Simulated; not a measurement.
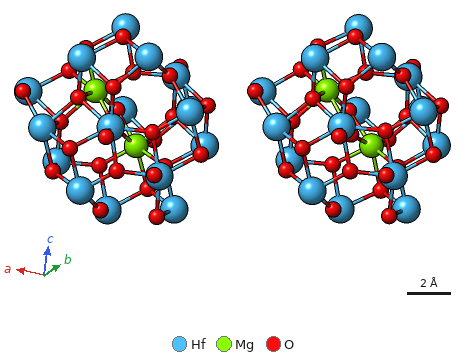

Two geometries of a defect cell of composition Hf₃₀Mg₂O₆₄, drawn at one scale. One is the start of a relaxation, the other its converged end. The picture is a ball-and-stick view of the atoms within 5.0 Å of the atom that moves most (axes of the cell of the calculation (origin shifted)), seen from a free direction.

The calculation used DFT, PBEsol, PAW, plane waves. (plane-wave cutoff 420 eV; k-point mesh 1 × 1 × 1; mesh shifted by (0.25, 0.25, 0.25); collinear spin; atoms relaxed in a fixed cell; force threshold 0.03 eV/Å; at most 80 steps)

**Which of the two is the end point?**

The right one is the relaxed one. An O atom moves most: 0.34 Å roughly along [−1 0 −2]. Largest moves by element: O 0.34 Å, Mg 0.11 Å, Hf 0.11 Å. The lattice vectors keep their values. Among the contacts that change: Mg–O 2.172 → 2.590 Å, Hf–Hf 3.257 → 3.393 Å, Hf–O 2.275 → 2.140 Å, Hf–O 2.288 → 2.175 Å. Among the angles between lasting bonds that change: Hf–O–Mg 146.1° → 162.5°, Hf–O–Mg 109.6° → 98.2°, Hf–O–Mg 101.7° → 110.3°. Over 13 geometry steps the energy falls by 1.754 eV per cell of the calculation. Largest force component: 2.1 eV/Å at the start, 0.029 eV/Å at the end.

Run time: the PBEsol relaxation behind this (96 atoms in its input) took 42 s on one NVIDIA GB300 GPU, with 8 threads of Arm Neoverse V2. Launch command: `dft run in.yaml --threads 8 --pin off --max-ram 118750MiB --runs-dir r --events-out ev --progress --plain --backend cuda --devices 0,`. The host was shared with other jobs. The program was a development build.
